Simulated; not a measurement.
**Stack of Hf2C(OH)2 MXene under honeycomb MgO, shifted by two thirds of the diagonal in a perpendicular field**

Wanted: the out-of-plane response of the stack of Hf2C(OH)2 MXene under honeycomb MgO, shifted by two thirds of the diagonal. A positive field points along +c.

Method: plane-wave DFT, PBEsol-D3(BJ), built-in PAW.

### Step 1. Starting point

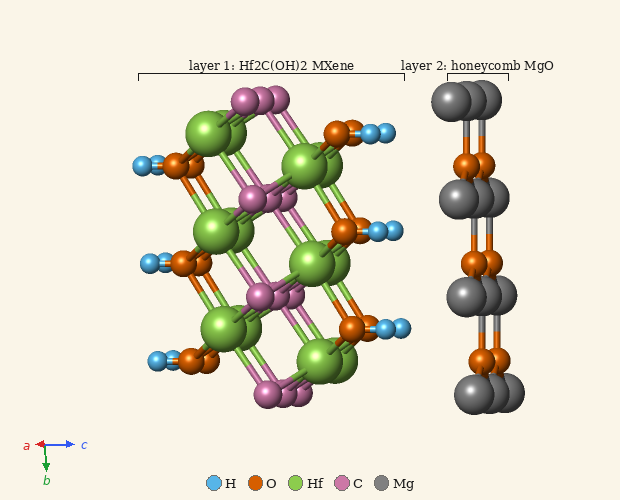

Start, viewed from the side, with the c axis across the page; hydrogen blue, oxygen orange, hafnium green, carbon pink, magnesium grey. 2×3×1 cells are drawn. Bonds to atoms that aren't drawn are left out. Some periodic images of atoms are drawn too.

The cell holds 9 atoms: 2 H, 3 O, 2 Hf, 1 C and 1 Mg. Cell: a = 3.294 Å, b = 3.294 Å, c = 50.013 Å, α = 90.0°, β = 90.0°, γ = 120.0°. Regions: layer 1: Hf2C(OH)2 MXene, 7 atoms (2 H, 2 O, 2 Hf and 1 C); layer 2: honeycomb MgO, 2 atoms (1 O and 1 Mg). Vacuum lies along c.

### Step 2. Relaxation

The starting cell is a guess, so the in-plane lattice and the atoms are relaxed first, with the slab cut off from its images along the normal.

input.yaml reads:

```yaml
crystal:
  lattice:
    - [3.2945, 0.0, 0.0]
    - [-1.64725, 2.8531206928, 0.0]
    - [0.0, 0.0, 50.0129467961]
  atoms:
    - { symbol: H, position: [0.3333333333, 0.6666666667, 0.4048951581] }
    - { symbol: O, position: [0.3333333333, 0.6666666667, 0.4244900843] }
    - { symbol: Hf, position: [0.6666666667, 0.3333333333, 0.4480584141] }
    - { symbol: C, position: [0.0, 0.0, 0.4740067306] }
    - { symbol: Hf, position: [0.3333333333, 0.6666666667, 0.4999550471] }
    - { symbol: O, position: [0.6666666667, 0.3333333333, 0.5235233769] }
    - { symbol: H, position: [0.6666666667, 0.3333333333, 0.5431183031] }
    - { symbol: O, position: [0.3333333333, 0.6666666667, 0.5951048419] }
    - { symbol: Mg, position: [0.0, 0.0, 0.5951048419] }
  periodic: [true, true, false]
kpoints:
  mp_grid: { grid: [12, 12, 1] }
hamiltonian:
  xc: pbesol
  dispersion: d3bj
scf:
  occupations: { method: fermi_dirac, width: 0.05 }
  convergence: { dr2_threshold: 1.0e-09 }
relax:
  f_tol: 0.004
  max_steps: 90
  cell: {}
output:
  write_potential: true
  write_density: true
  volumetric_format: npy
```

Command:

```console
dft run input.yaml --threads 2 --pin off --max-ram 3072MiB --backend cpu --events-out ev --progress --plain --runs-dir out
```

Numbers of over 12 decimals in the logs are rounded to 6 here.

Log:

```text
Warning: relax.cell: scf.convergence.dr2_threshold = 1e-9 eV is looser than the 2.36372412961e-10 eV advised for a relaxation that steers and ends on the stress (1e-10 eV for each atom of the cell: 9, times the square of relax.cell.stress_2d_tol = 0.05 N/m over 19.5 Å (the atoms' height at the walk's start and 5 Å past either face), 2.562e-2 GPa, over a crystal's default 0.05). What an SCF threshold leaves in a stress goes as its square root, and in the free energy as the threshold itself, and one threshold admits the most on a small cell: [figures from the program's tests cut] Set scf.convergence.dr2_threshold to 2.36372412961e-10 eV or tighter. [rest of the remark cut]
Engine: dft, x86_64-unknown-linux-gnu
Pseudopotentials: kind: paw
Pseudopotential: H, paw, valence charge 1, recommended cutoff 420 eV (normal), H.paw
Pseudopotential: O, paw, valence charge 6, recommended cutoff 420 eV (normal), O.paw
Pseudopotential: Hf, paw, valence charge 26, recommended cutoff 420 eV (normal), Hf.paw
Pseudopotential: C, paw, valence charge 4, recommended cutoff 420 eV (normal), C.paw
Pseudopotential: Mg, paw, valence charge 10, recommended cutoff 420 eV (normal), Mg.paw
Functional definition: PBEsol
  exchange = pbesol_x
  correlation = pbesol_c
Crystal: 9 atoms, lattice volume = 470.102 Å³
Basis set: ecut = 420 eV, 9335 PW (Γ), exchange–correlation on 48×48×720 points (8 copies of the dense FFT grid, shifted against one another)
Bands: 52, of which v1, the nominal top of the filled ones, is band 43 counted from 1 (42 counted from 0)
Symmetry: 6 space group operations
Space group: P3m1 (ITA 156), of the structure as read, at distance tolerance 7.8e-5 Å
k-points: 19 of 144 (time reversal used)
Non-local potential: H, projectors of the file, l = 0: 2, l = 1: 1
Non-local potential: O, projectors of the file, l = 0: 2, l = 1: 2, l = 2: 1
Non-local potential: Hf, projectors of the file, l = 0: 3, l = 1: 2, l = 2: 2, l = 3: 3
Non-local potential: C, projectors of the file, l = 0: 2, l = 1: 2, l = 2: 1
Non-local potential: Mg, projectors of the file, l = 0: 3, l = 1: 2, l = 2: 1
PAW form: soft (Blöchl's): semilocal exchange-correlation on the pseudo side does not see the compensation charge
PAW frozen core: O, regenerated for the run's functional, and the local potential with it (the file was generated under x = pbe(κ = 0.804, μ = 0.219515), c = pbe(β = 0.066725))
PAW frozen core: Hf, regenerated for the run's functional, and the local potential with it (the file was generated under x = pbe(κ = 0.804, μ = 0.219515), c = pbe(β = 0.066725))
PAW frozen core: C, regenerated for the run's functional, and the local potential with it (the file was generated under x = pbe(κ = 0.804, μ = 0.219515), c = pbe(β = 0.066725))
PAW frozen core: Mg, regenerated for the run's functional, and the local potential with it (the file was generated under x = pbe(κ = 0.804, μ = 0.219515), c = pbe(β = 0.066725))
PAW one-centre angular grid: H, 110 points (default); XC on 64 Gauss nodes
PAW one-centre angular grid: O, 110 points (default); XC on 64 Gauss nodes
PAW one-centre angular grid: Hf, 590 points (default); XC on 64 Gauss nodes
PAW one-centre angular grid: C, 110 points (default); XC on 64 Gauss nodes
PAW one-centre angular grid: Mg, 110 points (default); XC on 64 Gauss nodes
Initial density: superposition of atomic densities (neutral atoms: chi_scale 0, normalization atom), corrected by the library's trained network
Initial wavefunctions: pseudopotential atomic-orbital guess
Functional: x = pbesol(κ = 0.804, μ = 0.123457), c = pbesol(β = 0.046)
SCF iter   1: F=—  HF=-35076.622531 eV  |F-HF|=—  |Δ(HF+E_count)|=         —  Δρ=6.08e-3  dr2=2.55e0  ethr=1.77e-3  ⟨swp⟩=14.7  Hψ=6209  notcnv=0  defer=6
preconditioner: auto → LDOS  [metal: Δε(μ)=0.015 eV  Ē_g=13.008 eV  σ=0.050 eV  W_gap=0.07  n_scr=32 (ndim 8)  ℏωp=13.5 eV  f_vac=0.755  D(μ)=2.24/eV (n_scr^D=14)  β→1.0]
SCF iter   2: F=—  HF=-35076.568925 eV  |F-HF|=—  |Δ(HF+E_count)|=   5.36e-2  Δρ=6.89e-3  dr2=3.58e-1  ethr=1.77e-3  ⟨swp⟩=3.6  Hψ=1925  notcnv=0  defer=48
SCF iter   3: F=—  HF=-35076.519543 eV  |F-HF|=—  |Δ(HF+E_count)|=   4.94e-2  Δρ=1.65e-3  dr2=5.54e-2  ethr=4.17e-4  ⟨swp⟩=3.7  Hψ=2503  notcnv=0  defer=51
SCF iter   4: F=—  HF=-35076.514789 eV  |F-HF|=—  |Δ(HF+E_count)|=   4.75e-3  Δρ=5.80e-4  dr2=8.49e-3  ethr=6.44e-5  ⟨swp⟩=3.4  Hψ=1771  notcnv=0  defer=53
SCF iter   5: F=—  HF=-35076.514567 eV  |F-HF|=—  |Δ(HF+E_count)|=   2.23e-4  Δρ=3.58e-4  dr2=1.94e-3  ethr=9.87e-6  ⟨swp⟩=3.2  Hψ=1719  notcnv=0  defer=53
SCF iter   6: F=—  HF=-35076.514579 eV  |F-HF|=—  |Δ(HF+E_count)|=   1.19e-5  Δρ=1.14e-4  dr2=1.84e-4  ethr=2.26e-6  ⟨swp⟩=2.8  Hψ=1575  notcnv=0  defer=54
SCF iter   7: F=—  HF=-35076.514656 eV  |F-HF|=—  |Δ(HF+E_count)|=   7.73e-5  Δρ=9.74e-5  dr2=1.72e-4  ethr=2.14e-7  ⟨swp⟩=3.2  Hψ=1989  notcnv=0  defer=54
SCF iter   8: F=—  HF=-35076.514658 eV  |F-HF|=—  |Δ(HF+E_count)|=   2.33e-6  Δρ=3.38e-5  dr2=3.25e-5  ethr=2.00e-7  ⟨swp⟩=3.1  Hψ=1718  notcnv=0  defer=54
SCF iter   9: F=—  HF=-35076.514701 eV  |F-HF|=—  |Δ(HF+E_count)|=   4.23e-5  Δρ=1.59e-5  dr2=1.70e-6  ethr=3.77e-8  ⟨swp⟩=2.8  Hψ=1518  notcnv=0  defer=54
SCF iter  10: F=—  HF=-35076.514554 eV  |F-HF|=—  |Δ(HF+E_count)|=   1.47e-4  Δρ=1.11e-5  dr2=2.18e-6  ethr=1.97e-9  ⟨swp⟩=3.5  Hψ=2150  notcnv=0  defer=54
SCF iter  11: F=—  HF=-35076.514554 eV  |F-HF|=—  |Δ(HF+E_count)|=   1.71e-7  Δρ=2.90e-6  dr2=1.29e-7  ethr=1.97e-9  ⟨swp⟩=2.8  Hψ=1409  notcnv=0  defer=54
SCF iter  12: F=—  HF=-35076.514554 eV  |F-HF|=—  |Δ(HF+E_count)|=   1.35e-7  Δρ=1.54e-6  dr2=1.47e-8  ethr=1.50e-10  ⟨swp⟩=3.6  Hψ=2162  notcnv=0  defer=54
SCF iter  13: F=—  HF=-35076.514554 eV  |F-HF|=—  |Δ(HF+E_count)|=   3.20e-8  Δρ=3.77e-7  dr2=3.10e-9  ethr=1.71e-11  ⟨swp⟩=3.4  Hψ=2114  notcnv=0  defer=54
SCF iter  14: F=-35076.514554 eV  HF=-35076.514554 eV  |F-HF|=7.28e-11  |Δ(HF+E_count)|=   5.85e-9  Δρ=1.60e-7  dr2=5.72e-10  ethr=1.16e-12  ⟨swp⟩=11.9  Hψ=8608  notcnv=0
SCF 1 converged in 14 iterations: F = -35076.514554 eV  dr2 = 5.72e-10
  greatest PAW one-centre occupation: 1.000 electrons in one spin orbital (limit 2), on the Mg atom at site 8 (counted from 0), in its partial waves of l = 1
relax step   1: F+E_penalty+E_count = -35076.51455392 eV  Δ(F+E_penalty+E_count) = +0.000e0 eV  max|allowed force component| = 3.056e0 eV/Å  Δτ_max = 0.0000 Å  P = -5.947 N/m  Ω = 470.102 Å³  fix = [c, alpha, beta]  reactions: c -0.000 N/m  (14 SCF iters, accepted)
Crystal: 9 atoms, lattice volume = 462.620 Å³
[...]
relax step  11: F+E_penalty+E_count = -35076.98873593 eV  Δ(F+E_penalty+E_count) = -2.542e-6 eV  max|allowed force component| = 8.490e-4 eV/Å  Δτ_max = 0.0002 Å  P = +0.000 N/m  Ω = 455.954 Å³  energy of the carried Pulay correction = +1.043e-2 eV  fix = [c, alpha, beta]  reactions: c +0.000 N/m  (5 SCF iters, accepted)
relax step  12: F+E_penalty+E_count = -35076.97989808 eV  Δ(F+E_penalty+E_count) = +8.838e-3 eV  max|allowed force component| = 1.131e-3 eV/Å  Δτ_max = 0.0000 Å  P = -0.176 N/m  Ω = 455.954 Å³  fix = [c, alpha, beta]  reactions: c -0.000 N/m  stress off target by 1.76e-1 N/m on what of the cell is left free  SCF on the basis re-selected at this cell (its energy is not comparable with the rows above)  (6 SCF iters)
relax step  13: F+E_penalty+E_count = -35076.98021151 eV  Δ(F+E_penalty+E_count) = -3.134e-4 eV  max|allowed force component| = 2.239e-3 eV/Å  Δτ_max = 0.0015 Å  P = -0.048 N/m  Ω = 455.605 Å³  energy of the carried Pulay correction = +2.644e-4 eV  fix = [c, alpha, beta]  reactions: c -0.000 N/m  (7 SCF iters, accepted)
relax step  14: F+E_penalty+E_count = -35076.97991539 eV  Δ(F+E_penalty+E_count) = +2.961e-4 eV  max|allowed force component| = 2.241e-3 eV/Å  Δτ_max = 0.0000 Å  P = -0.051 N/m  Ω = 455.605 Å³  fix = [c, alpha, beta]  reactions: c -0.000 N/m  stress off target by 5.14e-2 N/m on what of the cell is left free  SCF on the basis re-selected at this cell (its energy is not comparable with the rows above)  (5 SCF iters)
relax step  15: F+E_penalty+E_count = -35076.98002255 eV  Δ(F+E_penalty+E_count) = -1.072e-4 eV  max|allowed force component| = 8.075e-4 eV/Å  Δτ_max = 0.0006 Å  P = +0.001 N/m  Ω = 455.470 Å³  energy of the carried Pulay correction = +1.022e-4 eV  fix = [c, alpha, beta]  reactions: c +0.000 N/m  (7 SCF iters, accepted)
iter 1 solved again at ethr=6.63e-7 eV; its pass at ethr=3.10e-3 eV (dr2=5.70e-4 eV) is discarded
SCF iter   1: F=—  HF=-35076.980061 eV  |F-HF|=—  |Δ(HF+E_count)|=         —  Δρ=2.43e-6  dr2=2.15e-8  ethr=6.63e-7  ⟨swp⟩=6.1  Hψ=10480  notcnv=0
eigensolver tolerance schedule: the retry pair's looser diagonalisation over-reported the residual by 26560.92 of it (diagonalisation noise at an unbounded share of the residual, at the tolerance the schedule requests for it); recorded, not acted on — ethr = c·dr2/N_el stays at c = 1.0e-1
SCF iter   2: F=—  HF=-35076.979942 eV  |F-HF|=—  |Δ(HF+E_count)|=   1.19e-4  Δρ=3.29e-6  dr2=5.63e-8  ethr=2.50e-11  ⟨swp⟩=7.1  Hψ=4837  notcnv=0
SCF iter   3: F=—  HF=-35076.979942 eV  |F-HF|=—  |Δ(HF+E_count)|=   7.55e-9  Δρ=1.28e-6  dr2=7.62e-9  ethr=2.50e-11  ⟨swp⟩=2.5  Hψ=1877  notcnv=0
SCF iter   4: F=—  HF=-35076.979942 eV  |F-HF|=—  |Δ(HF+E_count)|=  5.53e-10  Δρ=1.08e-6  dr2=5.88e-9  ethr=8.86e-12  ⟨swp⟩=2.3  Hψ=1623  notcnv=0
SCF iter   5: F=—  HF=-35076.979942 eV  |F-HF|=—  |Δ(HF+E_count)|=  3.93e-10  Δρ=4.50e-7  dr2=1.07e-9  ethr=6.84e-12  ⟨swp⟩=2.3  Hψ=1430  notcnv=0
SCF iter   6: F=-35076.979942 eV  HF=-35076.979942 eV  |F-HF|=1.60e-10  |Δ(HF+E_count)|=  1.60e-10  Δρ=2.01e-7  dr2=1.56e-10  ethr=1.16e-12  ⟨swp⟩=20.1  Hψ=9750  notcnv=0
SCF 16 converged in 6 iterations: F = -35076.979942 eV  dr2 = 1.56e-10
relax step  16: F+E_penalty+E_count = -35076.97994158 eV  Δ(F+E_penalty+E_count) = +8.097e-5 eV  max|allowed force component| = 7.956e-4 eV/Å  Δτ_max = 0.0000 Å  P = +0.001 N/m  Ω = 455.470 Å³  fix = [c, alpha, beta]  reactions: c +0.000 N/m  stress off target by 6.53e-4 N/m on what of the cell is left free  SCF on the basis re-selected at this cell (its energy is not comparable with the rows above)  (6 SCF iters)
basis re-selected at this cell: Δ(F+E_penalty+E_count) = +8.097e-5 eV, ΔP = -0.000 N/m vs the last step (what re-selecting the basis moved, of the pressure what is left beyond the Pulay correction that the steps carried, after the strain that the cell walked since its last selection, with what the two solves' SCF thresholds leave and, on support functions, any second-order correction that the steps lacked; it is no m [...]
WARN: The output density's exchange-correlation potential varies sharply where the density is thin. Do not read a vacuum level from v_tot or v_xc, or from such a field of the output density. On a cell that repeats whose density bears no net charge and no dipole along the vacuum's axis use v_es (v_loc + v_h of the components); under efield.dipole_correction with no amplitude use v_es + v_field, which holds any externa [...]
SCF converged after 6 iterations
Free energy (F): -35076.979942 eV
Harris-Foulkes:  -35076.979942 eV  (|F-HF|=1.60e-10)
Internal energy: -35076.960464 eV  (E = F + TS)
E sigma→0 (E₀):  -35076.970203 eV
Entropy (-TS):   -0.019477 eV (-2.164 meV/atom)
Fermi energy:    -2.522137 eV
--- Per-component energies (eV) ---
  E_band       = -1886.947286
  E_kinetic    = 1571.008345
  E_local      = -718666.659545  (includes V_loc(G=0)·N_el)
  E_nonlocal   = -2204.614880
  E_hartree    = 357824.658924
  E_xc         = -910.207789
  E_vxc        = -935.041597  (∫ρ·V_xc dr)
  E_paw        = -14449.011867  (= ΣΔE_a)
  E_vpaw       = 2699.034740  (= ΣTr[D̂ρ^β])
  E_aug_tail   = 0.005150  (compensation charges beyond the density's cutoff)
  E_ewald      = 341756.484896
  E_disp       = -1.311707  (pairwise vdW)
  E_core_change = 2.688010  (= ΣΔE_core)
  E_smearing   = -0.019477  (= −TS)
  E_closure    = -0.000000  (closes the sum)
  Σ components = -35076.979942   (vs F -35076.979942, Δ=0.00e0)
--- Forces (eV/Å), atoms counted from 1 ---
  atom   1  H      0.00000000     0.00000000    -0.00039396
  atom   2  O      0.00000000     0.00000000    -0.00018393
  atom   3  Hf     0.00000000    -0.00000000     0.00017424
  atom   4  C     -0.00000000     0.00000000     0.00060322
  atom   5  Hf     0.00000000     0.00000000     0.00059550
  atom   6  O      0.00000000    -0.00000000    -0.00079614
  atom   7  H      0.00000000    -0.00000000     0.00020434
  atom   8  O      0.00000000     0.00000000    -0.00061459
  atom   9  Mg    -0.00000000    -0.00000000     0.00040607
  max |Σ_I F_I| component: 5.26e-6 eV/Å
--- 2D stress c σ (N/m, compression-positive) ---
        0.000653      -0.000000       0.000000
       -0.000000       0.000653      -0.000000
        0.000000      -0.000000       0.000000
  P = ½ c Tr σ = 0.0007 N/m
--- Band table (eV; the first three rows and the last of 19) ---
  k-point 0: bands = [... 39 lower, -6.6931, -5.3905, -5.3905, -3.1405, -2.7656, -2.1397, -2.1397, -2.1151, ... 5 higher]
  k-point 1: bands = [... 39 lower, -6.7102, -5.7445, -5.4673, -2.9291, -2.6579, -2.4839, -1.9503, -1.9458, ... 5 higher]
  k-point 2: bands = [... 39 lower, -6.7563, -6.4375, -5.6141, -3.1517, -2.4143, -2.3533, -1.5445, -1.4329, ... 5 higher]
  k-point 18: bands = [... 39 lower, -7.1122, -6.4344, -6.2131, -1.5430, -1.1807, -1.1226, 0.8715, 0.8815, ... 5 higher]
  the weakly bound empty levels are not read free of the cell's end (no_gap_told)
--- Relaxed structure (13 steps of the walk, 13 accepted, 3 SCFs on fresh bases) ---
  F+E_penalty+E_count = -35076.97994158 eV   max|allowed force component| = 7.956e-4 eV/Å   (the final SCF, on the basis selected at the relaxed cell)
  cell:  # Å, volume = 455.4703 Å³
    - [3.242825, 0, 0]
    - [-1.621412, 2.808369, 0]
    - [0, 0, 50.0129467961]
  atoms:
    - { symbol: H, position: [0.333333, 0.666667, 0.407049] }
    - { symbol: O, position: [0.333333, 0.666667, 0.426613] }
    - { symbol: Hf, position: [0.666667, 0.333333, 0.453068] }
    - { symbol: C, position: [-1.2183059737767817e-17, -2.101656754394892e-17, 0.477255] }
    - { symbol: Hf, position: [0.333333, 0.666667, 0.501533] }
    - { symbol: O, position: [0.666667, 0.333333, 0.527308] }
    - { symbol: H, position: [0.666667, 0.333333, 0.546965] }
    - { symbol: O, position: [0.333333, 0.666667, 0.582057] }
    - { symbol: Mg, position: [-3.542756139994039e-17, -2.1016567543949024e-17, 0.586409] }
```

Elapsed: 5.1 min, on 2 threads of Intel Xeon Platinum 8488C (Sapphire Rapids), shared host; peak memory 0.94 GiB.

Relaxation path:

```csv
step,energy less that of the first step (eV),largest force component (eV/Å),volume (Å³)
1,0.0000,3.0556,470.10
2,-0.1890,2.5881,462.62
3,-0.4210,0.1980,455.16
4,-0.4561,0.1810,456.06
5,-0.4728,0.1910,455.69
6,-0.4739,0.0435,456.15
7,-0.4741,0.0214,455.99
8,-0.4742,0.0116,455.93
9,-0.4742,0.0092,455.96
10,-0.4742,0.0077,455.96
11,-0.4742,0.0008,455.95
12*,-0.4653,0.0011,455.95
13,-0.4657,0.0022,455.60
14*,-0.4654,0.0022,455.60
15,-0.4655,0.0008,455.47
16*,-0.4654,0.0008,455.47
```

Relaxation steps marked * repeat the geometry before them on a plane-wave basis chosen anew for their cell, so energy and pressure can jump there.

Forces are held to the 6 operations that the run works with; a distortion that breaks them can't arise in this run.

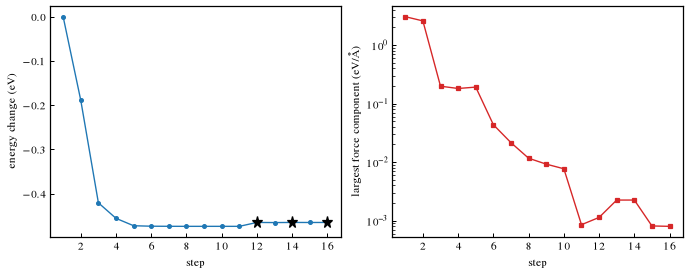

Energy and largest force along the relaxation. Stars mark steps on a basis chosen anew.

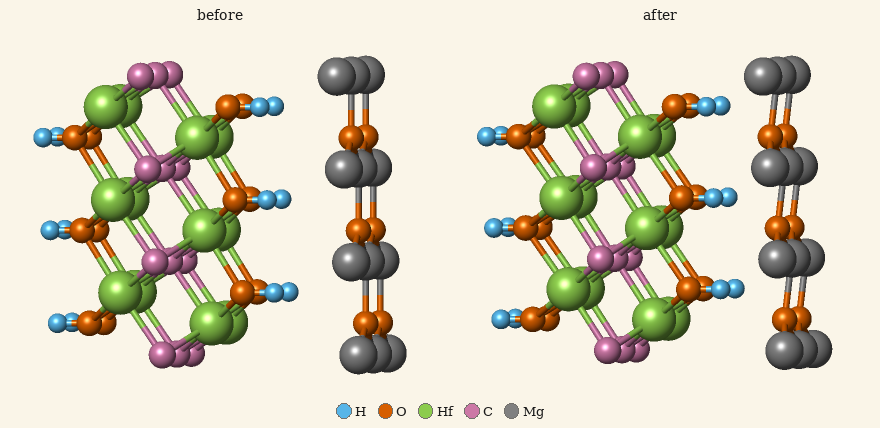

Before and after, at one scale. Bonds to atoms that aren't drawn are left out.

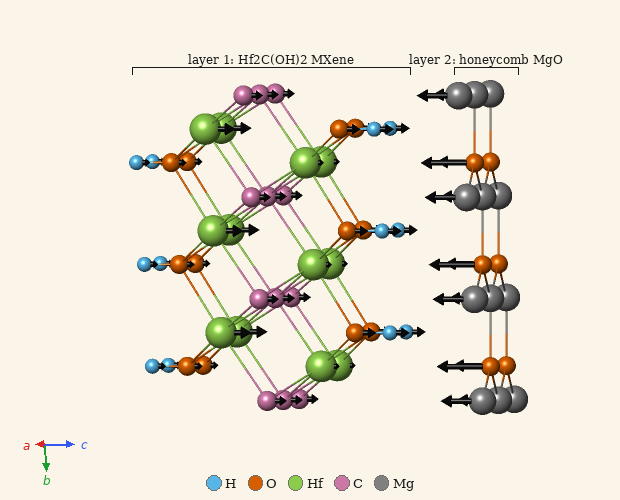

Displacements in the relaxation, exaggerated, measured against the changing cell; the longest in the cell stands for 0.65 Å. Bonds to atoms that aren't drawn are left out. 2×3×1 cells are drawn. Some periodic images of atoms are drawn too.

```csv
cell as run,before,after,change
a (Å),3.294,3.243,-1.6 %
b (Å),3.294,3.243,-1.6 %
```

The atoms that moved most (Å, along periodic axes as changes of fractional coordinates times the final cell, across vacuum about the mean position):

```csv
atom,dx,dy,dz,length
O8,0.000,0.000,-0.653,0.653
Mg9,0.000,0.000,-0.435,0.435
Hf3,0.000,0.000,0.251,0.251
H7,0.000,0.000,0.192,0.192
O6,0.000,0.000,0.189,0.189
C4,0.000,0.000,0.162,0.162
H1,0.000,0.000,0.108,0.108
O2,0.000,0.000,0.106,0.106
```

This step gave:

```
energy at zero smearing : -35076.9702 eV
```

The lattice constant a goes from 3.294 to 3.243 Å.

(Part 1 of 3 ends here.)

[Logs are printed without paths, hosts, clocks, repeated set-up lines and the standing remarks that a program may print on its own settings, such as how far it seeks lower states.]

[Hosts, paths, dates, database ids (printed as entryN), source tags and the programs' standing remarks are cut or masked in the printed files.]

[Maps of the electrostatic potential energy from the program leave out the sawtooth potential of an applied field or a dipole correction, so their vacuum need not be flat; planar profiles and work functions include it.]
